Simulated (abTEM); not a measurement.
# Electron beams through BiRh along [210]

BiRh in the hexagonal space group P6₃/mmc, a = 3.473 Å and c = 8.118 Å. A parallel beam of 300 keV electrons enters along [210]; the intensities behind ever thicker crystals come from a multislice simulation (abTEM), averaged over 3 snapshots of vibrating atoms. Each diffracted beam stands for itself alone; its equivalents by symmetry are as strong.

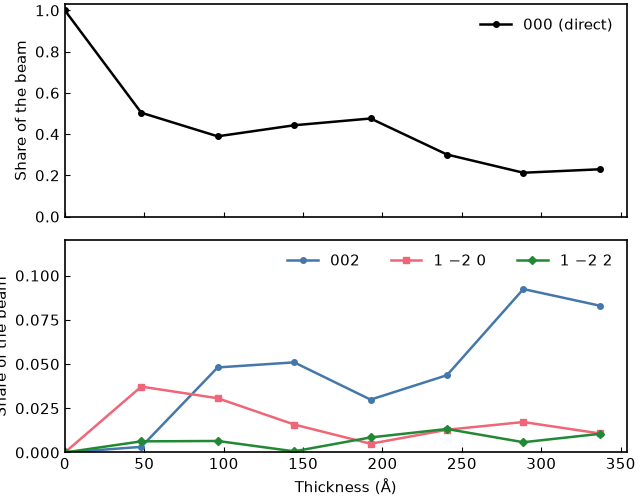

The direct beam falls to 39 % near 96 Å and is back at 48 % near 192 Å. Electrons scatter so strongly that those in the diffracted beams are scattered back again; in thick crystals intensity swings to and fro between the beams. The strongest diffracted beam, 002, reaches 9.2 % at 289 Å. The potential includes the change by bonding. With free atoms instead, the largest difference among the thicknesses shown is on 000 at 337 Å: 26.4 instead of 22.9 %. The points lie 48 Å apart, so quicker swings would not show.

The run (abTEM, diffraction pattern, BiRh) took 90 s on 1 thread of Arm Neoverse N1, shared host.
